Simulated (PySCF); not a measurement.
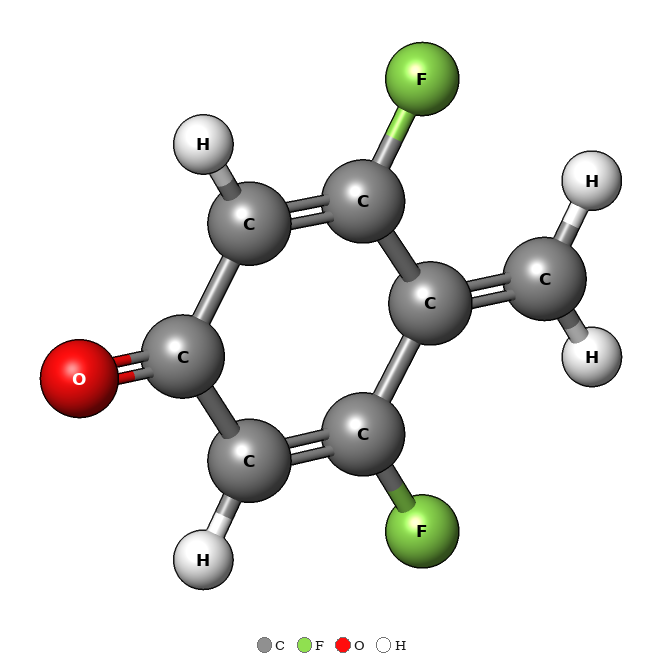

The geometry was computed by an optimisation with GFN2-xTB. No frequency run is at hand to confirm it as a minimum. Level of theory: CAM-B3LYP/def2-SVPD, gas phase (PySCF 2.14.0). Excitations: vertical, linear response.

Predict the main results.

The species is C7H4F2O (`C=C1C(F)=CC(=O)C=C1F`).
- dipole moment: 3.81 D
- HOMO energy (Kohn–Sham orbital): −9.01 eV
- LUMO energy (Kohn–Sham orbital): −2.16 eV
- HOMO–LUMO gap: 6.84 eV
- mean static polarisability: 91.6 bohr³
- lowest vertical singlet excitation: 3.48 eV
- its oscillator strength: 0.000
- brightest of the 8 lowest singlets: 4.83 eV
- its oscillator strength: 0.64

Timing: the TDDFT CAM-B3LYP/def2-SVPD run behind this (14 atoms in its input) took 53 s on one thread of Arm Neoverse V2, with a peak memory of 1.1 GiB. The host was shared with other jobs.
